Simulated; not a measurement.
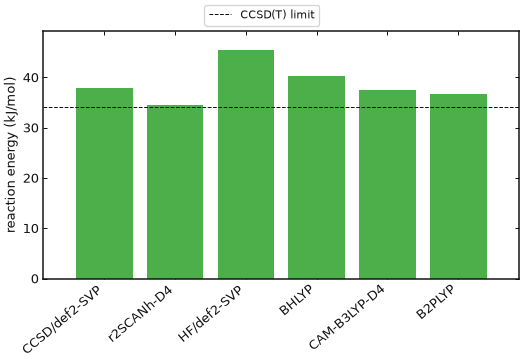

Electronic reaction energy of CH₄ClNSi (Cl[SiH]1CN1) + H₂S (S) → CH₅NSSi (S[SiH]1CN1) + HCl (Cl) (SMILES in brackets) at several levels (functionals in def2-TZVPP unless a basis is named), isolated molecules at PBE0-D4 triple-zeta geometries, minima by their frequencies, no zero-point or thermal terms. The line is frozen-core CCSD(T) at the basis limit (MP2 extrapolated from triple and quadruple zeta, plus CCSD(T) less MP2 in a smaller set). B2PLYP holds a correlation term that converges slowly with the basis, so part of the distance to the limit is basis error. No dispersion term is added to BHLYP and B2PLYP. The distance of CCSD/def2-SVP and HF/def2-SVP to the limit includes basis error.

### What do zero-point energy and temperature add?

Zero-point change −1.0 kJ/mol; at 298.15 K and 1 bar the CCSD(T) limit plus thermal terms gives an enthalpy of reaction of 33.7 and a free energy of 35.9 kJ/mol (harmonic PBE0-D4 modes, ideal gas).

### Which level comes closest to the line (CCSD(T) limit), and which misses most?

Closest r2SCANh-D4 (34.5 kJ/mol), against 34.1 kJ/mol; farthest HF/def2-SVP (45.5 kJ/mol).
